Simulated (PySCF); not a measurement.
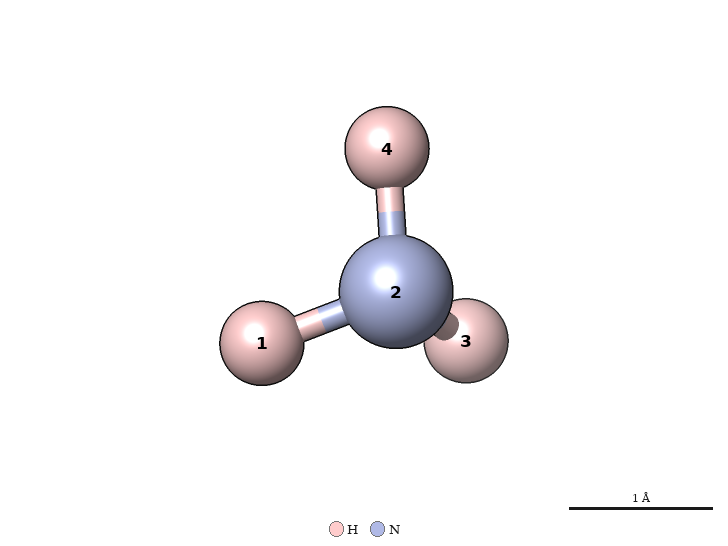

Atoms carry their numbers in the input. The computed structure is the end point of a PBE0-D4/def2-TZVP optimisation. No frequency run is at hand to confirm it as a minimum.

Q: Describe the coordination of atom 2.

A: N2 has 3 neighbours (H1 at 1.01, H3 at 1.01, H4 at 1.01 Å); the arrangement is trigonal pyramidal.

Time and hardware: the PBE0-D4/def2-TZVP relaxation behind this (4 atoms in its input) took 1.8 s of wall time on 4 threads of Arm Neoverse V2. The host was shared with other jobs.
